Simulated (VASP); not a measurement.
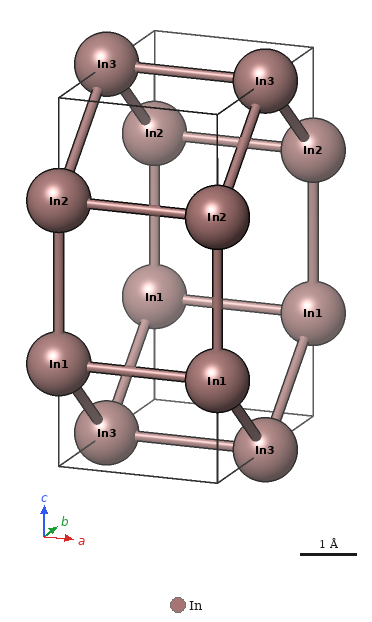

Figure 1. The input geometry (ball-and-stick view of the cell of the calculation, seen slightly off an axis; atoms are numbered from 1 in the order of the input). Near neighbours in the crystal (not all of them lie inside the picture): In has 5 In at 3.05 to 3.06 Å; In has 6 In at 3.05 to 3.06 Å.

## Band-structure run, with input and output: In

System: In (Pmmm, 3 atoms in the cell).
Method: Kohn-Sham DFT of a periodic cell, PBE, VASP PAW PBE potentials, minimal, no spin polarisation (VASP 6.6.1).

The structure was built on a prototype by a generator; it need not be a known phase. It belongs to a series of runs on one base structure; here: pseudo_set = minimal.

**INCAR**
```
ALGO = Normal
EDIFF = 1E-7
ENCUT = 600
GGA = PE
ISIF = 2
ISMEAR = -1
LASPH = True
LCHARG = False
LREAL = False
LWAVE = False
NBANDS = 12
NELM = 60
PREC = Accurate
SIGMA = 0.05
```

**KPOINTS**
```
k-points
0
Gamma
  9 6 4
```

**KPOINTS_OPT**
```
path GXSYGZURTZ,YT,UX,SR
20
line-mode
reciprocal
 0.0000000000  0.0000000000  0.0000000000  G
 0.5000000000  0.0000000000  0.0000000000  X

 0.5000000000  0.0000000000  0.0000000000  X
 0.5000000000  0.5000000000  0.0000000000  S

 0.5000000000  0.5000000000  0.0000000000  S
 0.0000000000  0.5000000000  0.0000000000  Y

 0.0000000000  0.5000000000  0.0000000000  Y
 0.0000000000  0.0000000000  0.0000000000  G

 0.0000000000  0.0000000000  0.0000000000  G
 0.0000000000  0.0000000000  0.5000000000  Z

 0.0000000000  0.0000000000  0.5000000000  Z
 0.5000000000  0.0000000000  0.5000000000  U

 0.5000000000  0.0000000000  0.5000000000  U
 0.5000000000  0.5000000000  0.5000000000  R

 0.5000000000  0.5000000000  0.5000000000  R
 0.0000000000  0.5000000000  0.5000000000  T

 0.0000000000  0.5000000000  0.5000000000  T
 0.0000000000  0.0000000000  0.5000000000  Z

 0.0000000000  0.5000000000  0.0000000000  Y
 0.0000000000  0.5000000000  0.5000000000  T

 0.5000000000  0.0000000000  0.5000000000  U
 0.5000000000  0.0000000000  0.0000000000  X

 0.5000000000  0.5000000000  0.0000000000  S
 0.5000000000  0.5000000000  0.5000000000  R
```

**POSCAR**
```
In
1.0
    3.0621500000      0.0000000000      0.0000000000
    0.0000000000      4.7486900000      0.0000000000
    0.0000000000      0.0000000000      6.8926300000
In
3
Direct
    0.0000000000      0.0000000000      0.2787000000
    0.0000000000      0.0000000000      0.7213000000
    0.0000000000      0.5000000000      0.0000000000
```

Run on 1 thread of Intel Xeon (Granite Rapids), 96 GiB of memory available, shared host.

Launched with:
```bash
cat potpaw_PBE.64/In/POTCAR > POTCAR
mpirun -np 1 vasp_std > vasp.out
```

**OSZICAR**
```
N       E                     dE             d eps       ncg     rms          rms(c)
DAV:   1     0.224217390328E+02    0.22422E+02   -0.28093E+03  1440   0.571E+02
DAV:   2    -0.566284358915E+01   -0.28085E+02   -0.27342E+02  1916   0.720E+01
DAV:   3    -0.723652168000E+01   -0.15737E+01   -0.15479E+01  1800   0.186E+01
DAV:   4    -0.725513688038E+01   -0.18615E-01   -0.18606E-01  1728   0.205E+00
DAV:   5    -0.725530112529E+01   -0.16424E-03   -0.16424E-03  1756   0.227E-01    0.400E+00
DAV:   6    -0.720114874562E+01    0.54152E-01   -0.38025E-02  1652   0.686E-01    0.233E+00
DAV:   7    -0.717539165920E+01    0.25757E-01   -0.40783E-02  1584   0.853E-01    0.201E-01
DAV:   8    -0.717588724812E+01   -0.49559E-03   -0.55045E-03  1660   0.312E-01    0.145E-01
DAV:   9    -0.717619809053E+01   -0.31084E-03   -0.57966E-04  1656   0.109E-01    0.719E-02
DAV:  10    -0.717633562538E+01   -0.13753E-03   -0.13042E-04  1604   0.496E-02    0.292E-02
DAV:  11    -0.717635094824E+01   -0.15323E-04   -0.11043E-05  1748   0.143E-02    0.145E-02
DAV:  12    -0.717635943910E+01   -0.84909E-05   -0.19887E-05  1552   0.175E-02    0.418E-03
DAV:  13    -0.717635993829E+01   -0.49919E-06   -0.60951E-07  1808   0.364E-03    0.215E-03
DAV:  14    -0.717636001025E+01   -0.71958E-07   -0.62821E-08  1508   0.108E-03
   1 F= -.71763600E+01 E0= -.71702816E+01  d E =-.121569E-01
       N       E                     dE             ncg
DAV:   1     0.165840265044E+04   -0.13910E+05     1440
DAV:   2    -0.676587471171E+02   -0.17261E+04     1916
DAV:   3    -0.180914868018E+03   -0.11326E+03     1780
DAV:   4    -0.182422716459E+03   -0.15078E+01     1748
DAV:   5    -0.182436197774E+03   -0.13481E-01     1724
DAV:   6    -0.182436357965E+03   -0.16019E-03     1848
DAV:   7    -0.182436359926E+03   -0.19601E-05     1768
DAV:   8    -0.182436359952E+03   -0.26351E-07     1496
       N       E                     dE             ncg
DAV:   1     0.894817199179E+03   -0.51345E+04     1440
DAV:   2    -0.578834139510E+03   -0.14737E+04     1824
DAV:   3    -0.673899822425E+03   -0.95066E+02     1876
DAV:   4    -0.675217925153E+03   -0.13181E+01     1608
DAV:   5    -0.675230808642E+03   -0.12883E-01     1864
DAV:   6    -0.675230970682E+03   -0.16204E-03     1692
DAV:   7    -0.675230973115E+03   -0.24332E-05     1852
DAV:   8    -0.675230973150E+03   -0.35211E-07     1348
       N       E                     dE             ncg
DAV:   1     0.125327446967E+04   -0.13673E+05     1440
DAV:   2    -0.319721969622E+03   -0.15730E+04     1848
DAV:   3    -0.405586434651E+03   -0.85864E+02     1840
DAV:   4    -0.406632456044E+03   -0.10460E+01     1704
DAV:   5    -0.406642741416E+03   -0.10285E-01     1820
DAV:   6    -0.406642866958E+03   -0.12554E-03     1768
DAV:   7    -0.406642868855E+03   -0.18972E-05     1828
DAV:   8    -0.406642868878E+03   -0.22837E-07     1352
       N       E                     dE             ncg
DAV:   1     0.156650431191E+04   -0.16300E+05     1440
DAV:   2    -0.124688285706E+03   -0.16912E+04     1940
DAV:   3    -0.219431882275E+03   -0.94744E+02     1900
DAV:   4    -0.220601187332E+03   -0.11693E+01     1768
DAV:   5    -0.220611534530E+03   -0.10347E-01     1744
DAV:   6    -0.220611648730E+03   -0.11420E-03     1856
DAV:   7    -0.220611650098E+03   -0.13683E-05     1832
DAV:   8    -0.220611650111E+03   -0.13138E-07     1624
```

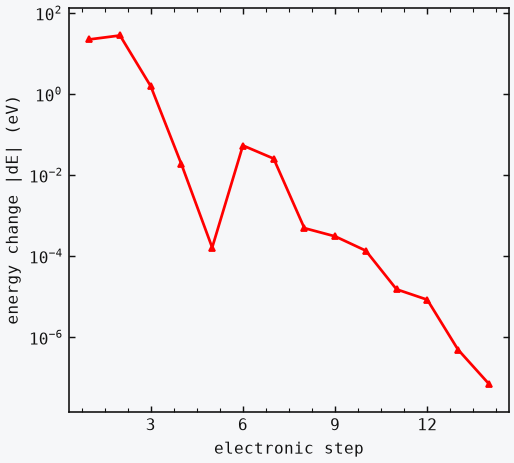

Figure 2. Convergence of the self-consistent field: energy change |dE| against the electronic step. It takes 14 electronic steps. The density is held fixed in the first few steps, and dE rises again when its update begins.

**Parts of OUTCAR**
```
EDIFF = 1E-7
   ENCUT = 600
   GGA = PE
   ISIF = 2
   ISMEAR = -1
   LASPH = True
   LREAL = False
   NELM = 60
   PREC = Accurate

 ion  position               nearest neighbor table
   1  0.000  0.000  0.279-   2 3.05   3 3.05   3 3.05   2 3.84
   2  0.000  0.000  0.721-   1 3.05   3 3.05   3 3.05   1 3.84
   3  0.000  0.500  0.000-   1 3.05   2 3.05   1 3.05   2 3.05

  LATTYP: Found a simple orthorhombic cell.
 ALAT       =     3.0621500000
 B/A-ratio  =     1.5507698839
 C/A-ratio  =     2.2509119410

  Lattice vectors:

 A1 = (   3.0621500000,   0.0000000000,   0.0000000000)
 A2 = (   0.0000000000,   4.7486900000,   0.0000000000)
 A3 = (   0.0000000000,   0.0000000000,   6.8926300000)

Analysis of symmetry for initial positions (statically):
=====================================================================
 Subroutine PRICEL returns:
 Original cell was already a primitive cell.

 Routine SETGRP: Setting up the symmetry group for a
 simple orthorhombic supercell.

 Subroutine GETGRP returns: Found  8 space group operations
 (whereof  8 operations were pure point group operations)
 out of a pool of  8 trial point group operations.

The static configuration has the point symmetry D_2h.

Analysis of symmetry for dynamics (positions and initial velocities):
=====================================================================
 Subroutine PRICEL returns:
 Original cell was already a primitive cell.

 Routine SETGRP: Setting up the symmetry group for a
 simple orthorhombic supercell.

 Subroutine GETGRP returns: Found  8 space group operations
 (whereof  8 operations were pure point group operations)
 out of a pool of  8 trial point group operations.

The dynamic configuration has the point symmetry D_2h.

 Subroutine INISYM returns: Found  8 space group operations
 (whereof  8 operations are pure point group operations),
 and found     1 'primitive' translations

----------------------------------------------------------------------------------------

                                     Primitive cell

  volume of cell :     100.2271

  direct lattice vectors                    reciprocal lattice vectors
     3.062150000  0.000000000  0.000000000     0.326567934  0.000000000  0.000000000
     0.000000000  4.748690000  0.000000000     0.000000000  0.210584393  0.000000000
     0.000000000  0.000000000  6.892630000     0.000000000  0.000000000  0.145082501

  length of vectors
     3.062150000  4.748690000  6.892630000     0.326567934  0.210584393  0.145082501

  position of ions in fractional coordinates (direct lattice)
     0.000000000  0.000000000  0.278700000
     0.000000000  0.000000000  0.721300000
     0.000000000  0.500000000  0.000000000

  ion indices of the primitive-cell ions
   primitive index   ion index
                 1           1
                 2           2
                 3           3

----------------------------------------------------------------------------------------

 KPOINTS: k-points

Automatic generation of k-mesh.
 Grid dimensions read from file:
 generate k-points for:    9    6    4

 Generating k-lattice:

  Cartesian coordinates                     Fractional coordinates (reciprocal lattice)
     0.036285326  0.000000000  0.000000000     0.111111111  0.000000000  0.000000000
     0.000000000  0.035097399  0.000000000     0.000000000  0.166666667  0.000000000
     0.000000000  0.000000000  0.036270625     0.000000000  0.000000000  0.250000000

  Length of vectors
     0.036285326  0.035097399  0.036270625

  Shift w.r.t. Gamma in fractional coordinates (k-lattice)
     0.000000000  0.000000000  0.000000000

 Subroutine IBZKPT returns following result:
 ===========================================

 Found     60 irreducible k-points:

 Following reciprocal coordinates:
            Coordinates               Weight
  0.000000  0.000000  0.000000      1.000000
  0.111111  0.000000  0.000000      2.000000
  0.222222  0.000000  0.000000      2.000000
  0.333333  0.000000  0.000000      2.000000
  0.444444  0.000000  0.000000      2.000000
  0.000000  0.166667  0.000000      2.000000
  0.111111  0.166667  0.000000      4.000000
  0.222222  0.166667  0.000000      4.000000
  0.333333  0.166667  0.000000      4.000000
  0.444444  0.166667  0.000000      4.000000
  0.000000  0.333333  0.000000      2.000000
  0.111111  0.333333  0.000000      4.000000
  0.222222  0.333333  0.000000      4.000000
  0.333333  0.333333  0.000000      4.000000
  0.444444  0.333333  0.000000      4.000000
  0.000000  0.500000  0.000000      1.000000
  0.111111  0.500000  0.000000      2.000000
  0.222222  0.500000  0.000000      2.000000
  0.333333  0.500000  0.000000      2.000000
  0.444444  0.500000  0.000000      2.000000
  0.000000  0.000000  0.250000      2.000000
  0.111111  0.000000  0.250000      4.000000
  0.222222  0.000000  0.250000      4.000000
  0.333333  0.000000  0.250000      4.000000
 [... further k-points ...]
   k-points           NKPTS =     60   k-points in BZ     NKDIM =     60   number of bands    NBANDS=     12
   number of dos      NEDOS =    301   number of ions     NIONS =      3
   total plane-waves  NPLWV =  53760
   dimension x,y,z NGX =    24 NGY =   40 NGZ =   56
   dimension x,y,z NGXF=    48 NGYF=   80 NGZF=  112
   ions per type =               3
   NGX,Y,Z   is equivalent  to a cutoff of  13.03, 14.00, 13.51 a.u.
   NGXF,Y,Z  is equivalent  to a cutoff of  26.06, 28.01, 27.01 a.u.
 SYSTEM =  unknown system
   PREC   = accura    normal or accurate (medium, high low for compatibility)
   ISTART =      0    job   : 0-new  1-cont  2-samecut
   ICHARG =      2    charge: 1-file 2-atom 10-const
   ISPIN  =      1    spin polarized calculation?
   LNONCOLLINEAR =      F non collinear calculations
   LSORBIT =      F    spin-orbit coupling
   LASPH  =      T    aspherical Exc in radial PAW
   ENCUT  =  600.0 eV  44.10 Ry    6.64 a.u.   6.12  9.48 13.77*2*pi/ulx,y,z
   NELM   =     60;   NELMIN=  2; NELMDL= -5     # of ELM steps
   EDIFF  = 0.1E-06   stopping-criterion for ELM
   LREAL  =      F    real-space projection
   EDIFFG = 0.1E-05   stopping-criterion for IOM
   NSW    =      0    number of steps for IOM
   IBRION =     -1    ionic relax: 0-MD 1-quasi-New 2-CG
   NFREE  =      0    steps in history (QN), initial steepest desc. (CG)
   ISIF   =      2    stress and relaxation
   ISYM   =      2    0-nonsym 1-usesym 2-fastsym
   POTIM  = 0.5000    time-step for ionic-motion
   TEBEG  =    0.0;   TEEND  =   0.0 temperature during run
   PSTRESS=    0.0 pullay stress
   NELECT =       9.0000    total number of electrons
   NUPDOWN=      -1.0000    fix difference up-down
   EMIN   =  10.00;   EMAX   =-10.00  energy-range for DOS
   EFERMI =   0.00;   METHOD = LEGACY
   ISMEAR =    -1;   SIGMA  =   0.05  broadening in eV -4-tet -1-fermi 0-gaus
   EFERMI_NEDOS =   21; number of points for ismear=-14 and -15
   IALGO  =     38    algorithm
   IMIX   =      4    mixing-type and parameters
     AMIX     =   0.40;   BMIX     =  1.00
     AMIX_MAG =   1.60;   BMIX_MAG =  1.00
  volume/ion in A,a.u.               =      33.41       225.46
  Fermi-wavevector in a.u.,A,eV,Ry     =   0.733096  1.385350  7.312167  0.537429
  Thomas-Fermi vector in A             =   1.825720
   LORBIT       =      0    0 simple, 1 ext, 2 COOP (PROOUT), +10 PAW based schemes
   GGA     = PE    functional components
   LHFCALC =     F    Hartree Fock is set to
   AEXX    =    0.0000 exact exchange contribution
   IVDW    =     0    specifies the selected vdW correction
   LEPSILON=     F    determine dielectric tensor
   LRPA    =     F    only Hartree local field effects (RPA)
 non-spin polarized calculation
  energy-cutoff  :      600.00
  volume of cell :      100.23
 maximum number of plane-waves:      3376
   NGX = 13   NGY = 19   NGZ = 27

 number of electron       9.0000000 magnetization

 Free energy of the ion-electron system (eV)
  ---------------------------------------------------
  ext. energy  EPLUGINS =         0.00000000
  ---------------------------------------------------
  free energy    TOTEN  =        -7.17636001 eV

  energy without entropy =       -7.16420312  energy(sigma->0) =       -7.17028156

 E-fermi :   3.0083     XC(G=0):  -8.4999     alpha+bet : -8.1458

 val. band max:        2.9679636680   @ k =   0.0000   0.0000   0.2500
 cond. band min:       3.0279696977   @ k =   0.4444   0.3333   0.0000
 fundamental gap:      0.0600060297
 Fermi energy:         3.0082945504

 k-point     1 :       0.0000    0.0000    0.0000
  band No.  band energies     occupation
      1      -5.5850      2.00000
      2      -2.4769      2.00000
      3      -1.8022      2.00000
      4       1.8265      2.00000
      5       3.1911      0.05032
      6       5.2215      0.00000
      7       5.4886      0.00000
      8       6.9296      0.00000
      9       7.8473      0.00000
     10       8.5078      0.00000
     11      10.6161      0.00000
     12      10.8566      0.00000

 k-point     2 :       0.1111    0.0000    0.0000
  band No.  band energies     occupation
      1      -5.3786      2.00000
      2      -2.2747      2.00000
      3      -1.5990      2.00000
      4       2.0458      2.00000
      5       3.3843      0.00108
      6       5.4416      0.00000
      7       5.6850      0.00000
      8       7.1382      0.00000
      9       8.0197      0.00000
     10       8.4391      0.00000
     11       8.7235      0.00000
     12      10.9823      0.00000

 k-point     3 :       0.2222    0.0000    0.0000
  band No.  band energies     occupation
      1      -4.7563      2.00000
      2      -1.6645      2.00000
      3      -0.9901      2.00000
      4       2.6711      1.99765
      5       3.9403      0.00000
      6       5.4387      0.00000
      7       6.0739      0.00000
      8       6.1832      0.00000
      9       7.7452      0.00000
     10       8.4316      0.00000
     11       8.5714      0.00000
     12       9.3356      0.00000

 k-point     4 :       0.3333    0.0000    0.0000
  band No.  band energies     occupation
      1      -3.7225      2.00000
      2      -0.6429      2.00000
      3       0.0138      2.00000
      4       2.6681      1.99778
      5       3.5815      0.00002
      6       4.6630      0.00000
      7       5.3613      0.00000
      8       6.6860      0.00000
      9       7.0176      0.00000
     10       7.6668      0.00000
     11       8.6880      0.00000
     12       9.5127      0.00000

 k-point     5 :       0.4444    0.0000    0.0000
  band No.  band energies     occupation
      1      -2.4107      2.00000
      2       0.4424      2.00000
      3       0.6996      2.00000
      4       1.2918      2.00000
      5       3.2400      0.01924
      6       3.8564      0.00000
      7       4.4255      0.00000
      8       6.5338      0.00000
      9       7.9584      0.00000
     10       8.7177      0.00000
     11       8.8460      0.00000
     12       9.4254      0.00000

 [... the levels of 18 k-points are left out ...]

 k-point    24 :       0.3333    0.0000    0.2500
  band No.  band energies     occupation
      1      -3.5674      2.00000
      2      -1.6601      2.00000
      3       1.3268      2.00000
      4       2.8286      1.94644
      5       3.7442      0.00000
      6       4.4491      0.00000
      7       4.7253      0.00000
      8       6.2348      0.00000
      9       6.9540      0.00000
     10       7.7749      0.00000
     11       8.7300      0.00000
     12       9.7870      0.00000

 [... further k-points ...]

------------------------ aborting loop because EDIFF is reached ----------------------------------------

  FORCE on cell =-STRESS in cart. coord.  units (eV):
  Direction    XX          YY          ZZ          XY          YZ          ZX
  --------------------------------------------------------------------------------------
  -------------------------------------------------------------------------------------
  Total        0.6041846      0.0456973     -0.5775157      0.0000000      0.0000000      0.0000000
  in kB        9.6581726      0.7304920     -9.2318590      0.0000000      0.0000000      0.0000000
  external PRESSURE =       0.3856019 kB  Pullay stress =       0.0000000 kB

 VOLUME and BASIS-vectors are now :
 -----------------------------------------------------------------------------
  energy-cutoff  :      600.00
  volume of cell :      100.23
      direct lattice vectors                 reciprocal lattice vectors
     3.062150000  0.000000000  0.000000000     0.326567934  0.000000000  0.000000000
     0.000000000  4.748690000  0.000000000     0.000000000  0.210584393  0.000000000
     0.000000000  0.000000000  6.892630000     0.000000000  0.000000000  0.145082501

 POSITION                                       TOTAL-FORCE (eV/Angst)
 -----------------------------------------------------------------------------------
      0.00000      0.00000      1.92098         0.000000     -0.000000      0.042141
      0.00000      0.00000      4.97165         0.000000      0.000000     -0.042141
      0.00000      2.37434      0.00000         0.000000      0.000000      0.000000
 -----------------------------------------------------------------------------------
    total drift:                                0.000000      0.000000     -0.000000

  FREE ENERGIE OF THE ION-ELECTRON SYSTEM (eV)
  ---------------------------------------------------
  free  energy   TOTEN  =        -7.1763600103 eV

  energy  without entropy=       -7.1642031169  energy(sigma->0) =       -7.17028156
```

**CONTCAR**
```
In
   1.00000000000000
     3.0621499999999999    0.0000000000000000    0.0000000000000000
     0.0000000000000000    4.7486899999999999    0.0000000000000000
     0.0000000000000000    0.0000000000000000    6.8926299999999996
  In
     3
Direct
     0.0000000000000000    0.0000000000000000    0.2787000000000006
     0.0000000000000000    0.0000000000000000    0.7212999999999994
     0.0000000000000000    0.5000000000000000    0.0000000000000000

  0.00000000E+00  0.00000000E+00  0.00000000E+00
  0.00000000E+00  0.00000000E+00  0.00000000E+00
  0.00000000E+00  0.00000000E+00  0.00000000E+00
```

**Key numbers**

```csv
quantity,value
outcome,converged
space group (tolerance 0.01 Å),Pmmm (47)
electrons treated,9
free energy,−7.1764 eV
Fermi energy of the self-consistent step,3.008 eV
gap on the k-point mesh,none (metallic)
gap on the band path,0.00 eV
pressure,0.04 GPa
largest force (length of the vector),0.042 eV/Å
wall time,1.7 min
peak memory,0.3 GiB
```
